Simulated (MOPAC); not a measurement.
# CH4BGaO2 (SMILES [OH][Ga]1[BH]O[CH2]1) at PM3, part 2 of 2

MOPAC 23.2.5. Earlier steps stand in the parts before.

### 3 The doublet cation: a geometry optimisation at PM3

Input file mol.mop:

```
PM3 CYCLES=300 CHARGE=1 DISP DOUBLET GNORM=0.05 UHF THREADS=1 AUX(PRECISION=6)
CH4BGaO2, PM3

O     -0.135468 1     2.548325 1    -0.172927 1
Ga     0.191779 1     0.801397 1    -0.202543 1
B      1.250699 1    -0.646925 1    -0.714689 1
O      0.381579 1    -1.466709 1    -0.094907 1
C     -0.675279 1    -0.700969 1     0.484198 1
H     -0.786415 1     3.127889 1     0.169387 1
H      2.163634 1    -1.057192 1    -1.240372 1
H     -0.690054 1    -0.864438 1     1.567073 1
H     -1.630529 1    -1.015069 1     0.050254 1
```

Run with:

```console
$ mopac mol.mop
```

mol.out:

```text
MOPAC v23.2.5
PM3 CALCULATION RESULTS

 *  PM3        - The PM3 Hamiltonian to be used
 *  DOUBLET    - SPIN STATE DEFINED AS A DOUBLET
 *  UHF        - UNRESTRICTED HARTREE-FOCK CALCULATION
 *
 *
 *
 *                 CHARGE ON SYSTEM = +1
 *
 *
 *
 *  THREADS=1  - MULTI-THREADING NOT USED
 *  CYCLES=    - DO A MAXIMUM OF 300 STEPS
 *  GNORM      - EXIT WHEN GRADIENT NORM DROPS BELOW 0.050
 *  AUX        - OUTPUT AUXILIARY INFORMATION
 *  DISP       - PRINT DISPERSION AND HYDROGEN BOND ENERGIES
PM3 CYCLES=300 CHARGE=1 DISP DOUBLET GNORM=0.05 UHF THREADS=1 AUX(PRECISION=6)
 CH4BGaO2, PM3

   ATOM   CHEMICAL          X               Y               Z
  NUMBER   SYMBOL      (ANGSTROMS)     (ANGSTROMS)     (ANGSTROMS)

     1       O         -0.13546800  *   2.54832500  *  -0.17292700  *
     2      Ga          0.19177900  *   0.80139700  *  -0.20254300  *
     3       B          1.25069900  *  -0.64692500  *  -0.71468900  *
     4       O          0.38157900  *  -1.46670900  *  -0.09490700  *
     5       C         -0.67527900  *  -0.70096900  *   0.48419800  *
     6       H         -0.78641500  *   3.12788900  *   0.16938700  *
     7       H          2.16363400  *  -1.05719200  *  -1.24037200  *
     8       H         -0.69005400  *  -0.86443800  *   1.56707300  *
     9       H         -1.63052900  *  -1.01506900  *   0.05025400  *

          CARTESIAN COORDINATES

    NO.       ATOM           X           Y           Z

     1         O         -0.1355      2.5483     -0.1729
     2        Ga          0.1918      0.8014     -0.2025
     3         B          1.2507     -0.6469     -0.7147
     4         O          0.3816     -1.4667     -0.0949
     5         C         -0.6753     -0.7010      0.4842
     6         H         -0.7864      3.1279      0.1694
     7         H          2.1636     -1.0572     -1.2404
     8         H         -0.6901     -0.8644      1.5671
     9         H         -1.6305     -1.0151      0.0503

           Empirical Formula: C H4 O2 Ga B  =     9 atoms

      MOLECULAR POINT GROUP   :   Cs

 DOUBLET STATE CALCULATION

          UHF CALCULATION, NO. OF ALPHA ELECTRONS =   13
                           NO. OF BETA  ELECTRONS =   12

          Geometry optimization using EF

          DIAGONAL MATRIX USED AS START HESSIAN

 CYCLE:     1 TIME:   0.008 TIME LEFT:  2.00D  GRAD.:    96.019 HEAT:  137.0873
 CYCLE:     2 TIME:   0.000 TIME LEFT:  2.00D  GRAD.:    89.694 HEAT:  124.9469
 CYCLE:     3 TIME:   0.008 TIME LEFT:  2.00D  GRAD.:   101.458 HEAT:  117.9988
 CYCLE:     4 TIME:   0.000 TIME LEFT:  2.00D  GRAD.:   102.648 HEAT:  116.7174
 CYCLE:     5 TIME:   0.000 TIME LEFT:  2.00D  GRAD.:   107.284 HEAT:  114.0885
 CYCLE:     6 TIME:   0.008 TIME LEFT:  2.00D  GRAD.:    80.311 HEAT:  113.1420
 CYCLE:     7 TIME:   0.008 TIME LEFT:  2.00D  GRAD.:    57.759 HEAT:  112.4239
 CYCLE:     8 TIME:   0.000 TIME LEFT:  2.00D  GRAD.:    34.203 HEAT:  111.8430
 CYCLE:     9 TIME:   0.008 TIME LEFT:  2.00D  GRAD.:    30.108 HEAT:  111.5718
 CYCLE:    10 TIME:   0.000 TIME LEFT:  2.00D  GRAD.:     8.743 HEAT:  111.2625
[... 117 lines of further cycles ...]
 CYCLE:   128 TIME:   0.000 TIME LEFT:  2.00D  GRAD.:     0.067 HEAT:  108.5242
 CYCLE:   129 TIME:   0.000 TIME LEFT:  2.00D  GRAD.:     0.056 HEAT:  108.5242
 CYCLE:   130 TIME:   0.008 TIME LEFT:  2.00D  GRAD.:     0.198 HEAT:  108.5241
 CYCLE:   131 TIME:   0.000 TIME LEFT:  2.00D  GRAD.:     0.071 HEAT:  108.5241
 CYCLE:   132 TIME:   0.000 TIME LEFT:  2.00D  GRAD.:     0.097 HEAT:  108.5241
 CYCLE:   133 TIME:   0.008 TIME LEFT:  2.00D  GRAD.:     0.449 HEAT:  108.5243
 CYCLE:   134 TIME:   0.000 TIME LEFT:  2.00D  GRAD.:     0.151 HEAT:  108.5240
 CYCLE:   135 TIME:   0.000 TIME LEFT:  2.00D  GRAD.:     0.142 HEAT:  108.5241
 CYCLE:   136 TIME:   0.008 TIME LEFT:  2.00D  GRAD.:     0.119 HEAT:  108.5241
 CYCLE:   137 TIME:   0.000 TIME LEFT:  2.00D  GRAD.:     0.049 HEAT:  108.5240

     GRADIENT =  0.04853 IS LESS THAN CUTOFF =  0.05000

 -------------------------------------------------------------------------------
 PM3 CYCLES=300 CHARGE=1 DISP DOUBLET GNORM=0.05 UHF THREADS=1 AUX(PRECISION=6)
 CH4BGaO2, PM3

     GEOMETRY OPTIMISED USING EIGENVECTOR FOLLOWING (EF).
     SCF FIELD WAS ACHIEVED

                              PM3 CALCULATION

          FINAL HEAT OF FORMATION =        108.52404 KCAL/MOL =     454.06459 KJ/MOL

          TOTAL ENERGY            =     -21104.69513 KCAL/MOL = ELECTRONIC ENERGY + CORE-CORE REPULSION
          ENERGY OF ATOMS         =      21213.21917 KCAL/MOL
                              SUM =        108.52404 KCAL/MOL
          DISPERSION ENERGY       =          0.00000 KCAL/MOL
                              SUM =        108.52404 KCAL/MOL = FINAL HEAT OF FORMATION

          TOTAL ENERGY            =       -915.18620 EV
          ELECTRONIC ENERGY       =      -2495.13429 EV
          CORE-CORE REPULSION     =       1579.94809 EV
          COSMO AREA              =        121.77 SQUARE ANGSTROMS
          COSMO VOLUME            =        108.85 CUBIC ANGSTROMS

          GRADIENT NORM           =          0.04853          =       0.01618 PER ATOM
          IONIZATION POTENTIAL    =         14.719106 EV
          ALPHA SOMO LUMO (EV)    =        -14.719 -6.652
          BETA  SOMO LUMO (EV)    =        -17.339 -5.883
          NO. OF ALPHA ELECTRONS  =         13
          NO. OF BETA  ELECTRONS  =         12
          MOLECULAR WEIGHT        =        128.5864         POINT GROUP:  C1

          MOLECULAR DIMENSIONS (Angstroms)

            Atom       Atom       Distance
            H     7    H     6     5.10871
            H     6    H     8     3.58248
            H     9   Ga     2     2.12631

          SCF CALCULATIONS        =        151

          WALL-CLOCK TIME         =      0.461 SECONDS
          COMPUTATION TIME        =      0.305 SECONDS

   ATOM   CHEMICAL          X               Y               Z
  NUMBER   SYMBOL      (ANGSTROMS)     (ANGSTROMS)     (ANGSTROMS)

     1       O         -0.56419843  *   2.32448598  *  -0.61712049  *
     2      Ga          0.42793666  *   1.06906362  *   0.29652092  *
     3       B          1.31610806  *  -0.79445590  *  -0.67037802  *
     4       O          0.26935345  *  -1.52859271  *  -0.35543487  *
     5       C         -0.76509901  *  -0.94520930  *   0.34100277  *
     6       H         -0.49237689  *   3.24497161  *  -0.39362982  *
     7       H          2.29332506  *  -0.95876850  *  -1.21054778  *
     8       H         -0.81349863  *  -1.18402102  *   1.40571713  *
     9       H         -1.64402134  *  -0.67275705  *  -0.24942090  *

                             CARTESIAN COORDINATES

   1    O       -0.564198430     2.324485985    -0.617120485
   2   Ga        0.427936657     1.069063624     0.296520923
   3    B        1.316108058    -0.794455902    -0.670378017
   4    O        0.269353452    -1.528592709    -0.355434872
   5    C       -0.765099010    -0.945209298     0.341002774
   6    H       -0.492376893     3.244971613    -0.393629820
   7    H        2.293325056    -0.958768497    -1.210547780
   8    H       -0.813498626    -1.184021020     1.405717126
   9    H       -1.644021337    -0.672757050    -0.249420898

           Empirical Formula: C H4 O2 Ga B  =     9 atoms

      MOLECULAR POINT GROUP   :   C1

          ALPHA EIGENVALUES
 -45.94930 -40.44006 -32.09020 -27.47121 -23.14473 -22.49096 -22.05170 -21.26719
 -19.16343 -18.17849 -17.84431 -16.19016 -14.71911  -6.65188  -5.28082  -5.23551
  -4.80085  -3.84932  -3.18131  -1.52180  -0.98323  -0.65659  -0.43008   0.42239

           BETA EIGENVALUES
 -45.58188 -40.80722 -31.03974 -26.57117 -22.90521 -22.21387 -21.90626 -20.83893
 -20.38273 -18.72042 -17.66815 -17.33895  -5.88307  -5.73021  -5.33191  -4.64579
  -3.76915  -3.43081  -2.46984  -1.06811  -0.84266  -0.50955  -0.01040   0.88248

              NET ATOMIC CHARGES AND DIPOLE CONTRIBUTIONS

  ATOM NO.   TYPE          CHARGE      No. of ELECS.   s-Pop       p-Pop
    1          O          -0.270827        6.2708     1.83567     4.43516
    2         Ga           0.880649        2.1194     1.82378     0.29557
    3          B          -0.218875        3.2189     1.20657     2.01230
    4          O          -0.004672        6.0047     1.69375     4.31093
    5          C          -0.083583        4.0836     1.23179     2.85179
    6          H           0.245935        0.7541     0.75407
    7          H           0.190391        0.8096     0.80961
    8          H           0.129011        0.8710     0.87099
    9          H           0.131971        0.8680     0.86803
 DIPOLE           X         Y         Z       TOTAL
 POINT-CHG.     0.329     2.012     1.717     2.665
 HYBRID        -0.667    -0.895    -0.320     1.161
 SUM           -0.338     1.117     1.397     1.820

          ATOMIC ORBITAL ELECTRON POPULATIONS

     Atom    s        px        py        pz
    1  O   1.83567   1.61537   1.32452   1.49527
    2 Ga   1.82378   0.09069   0.11902   0.08587
    3  B   1.20657   0.72217   0.78514   0.50499
    4  O   1.69375   1.30430   1.50623   1.50039
    5  C   1.23179   0.90228   0.97315   0.97636
    6  H   0.75407
    7  H   0.80961
    8  H   0.87099
    9  H   0.86803

                    (SZ)    =    0.500000
                    (S**2)  =    1.720824

          ATOMIC ORBITAL SPIN POPULATIONS

    Atom   Total    s     px     py     pz
         Atomic
    1  O -0.8839 -0.002 -0.354 -0.078 -0.450
    2 Ga -0.0610 -0.094  0.003  0.022  0.008
    3  B  0.8099  0.111  0.044  0.545  0.111
    4  O  0.0498  0.004 -0.021  0.094 -0.028
    5  C  1.0872  0.089  0.218  0.706  0.074
    6  H  0.0207  0.021
    7  H  0.0835  0.084
    8  H -0.0535 -0.053
    9  H -0.0528 -0.053

 *                    *
 * JOB ENDED NORMALLY *
 *                    *

 TOTAL JOB TIME:             0.46 SECONDS

 == MOPAC DONE ==
```

Wall time 0.48 s (1 thread of Intel Xeon Platinum 8488C (Sapphire Rapids), shared host).

Steps, from the record of the run:

```
step  energy from the first frame kept (eV)  largest force (eV/Å)
   0                                 0.0000                2.6660
   6                                -1.0695                1.6622
  12                                -1.1333                0.1183
  18                                -1.1450                0.0601
  24                                -1.1550                0.0907
  30                                -1.1833                0.1448
  36                                -1.1953                0.0927
  42                                -1.2009                0.0998
  48                                -1.2063                0.0357
  54                                -1.2143                0.0658
  60                                -1.2218                0.1945
  66                                -1.2279                0.0517
  72                                -1.2321                0.0300
  78                                -1.2325                0.0738
  84                                -1.2329                0.0194
  90                                -1.2366                0.0759
  96                                -1.2382                0.0074
 102                                -1.2384                0.0213
 108                                -1.2385                0.0317
 114                                -1.2386                0.0330
 120                                -1.2386                0.0061
 126                                -1.2386                0.0082
 132                                -1.2386                0.0130
 136                                -1.2386                0.0013
```

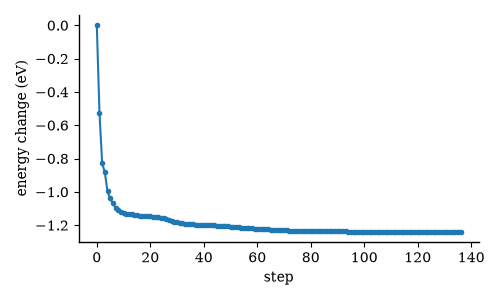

Energy along the run.

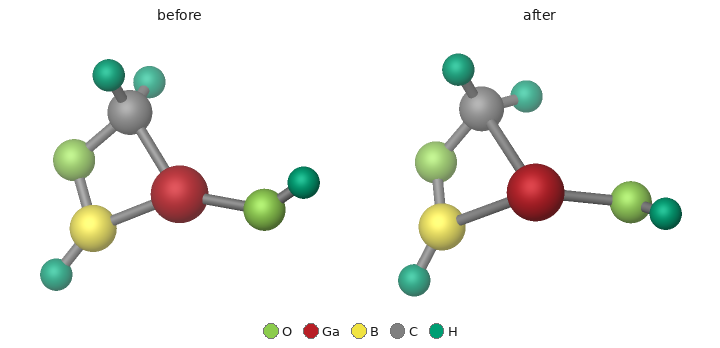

Before and after, at one scale.

After the run. Bond lengths: O1–Ga2 1.843 Å, Ga2–B3 2.280 Å, B3–O4 1.317 Å, Ga2–C5 2.341 Å, O4–C5 1.377 Å, O1–H6 0.950 Å, B3–H7 1.129 Å, C5–H8 1.092 Å, C5–H9 1.093 Å. Some angles: O1–Ga2–B3 123.8°, O1–Ga2–C5 108.7°, B3–Ga2–C5 60.2°, Ga2–B3–O4 92.6°, B3–O4–C5 118.8°, Ga2–C5–O4 88.4°, Ga2–O1–H6 120.2°, Ga2–B3–H7 131.3°, O4–B3–H7 136.2°, Ga2–C5–H8 103.2°.

### 4 Outcome

What follows sums up all 2 parts.

At PM3:

| quantity | value |
| --- | --- |
| run 1, PM3: total energy at the end | -33.89270 Eh |
| run 1, PM3: dipole moment | 2.12 D |
| run 1, PM3: HOMO energy | -9.51 eV |
| run 1, PM3: LUMO energy | -1.40 eV |
| run 1, PM3: HOMO–LUMO gap | 8.11 eV |
| run 1, PM3: heat of formation | -54.8 kcal/mol |
| doublet cation: total energy at the end | -33.63247 Eh |
| doublet cation: HOMO energy (over α and β) | -14.72 eV |
| doublet cation: LUMO energy (over α and β) | -6.65 eV |
| doublet cation: heat of formation | 108.5 kcal/mol |
| doublet cation: ⟨S²⟩ | 1.721 |
| adiabatic ionisation energy (to the doublet cation, no zero-point term) | 7.081 eV |

In words: The adiabatic ionisation energy (to the doublet cation, no zero-point term) is 7.08 eV (683 kJ/mol). The optimisation (run 1, PM3) took 54 steps and changed the energy by -0.493 eV. Mulliken charges (run 1, PM3) run from -0.74 on O1 to +1.09 on Ga2. ⟨S²⟩ (doublet cation) is 1.72 where a pure doublet has 0.75: the reference is spin-contaminated. The optimisation (doublet cation) took 136 steps and changed the energy by -1.239 eV.
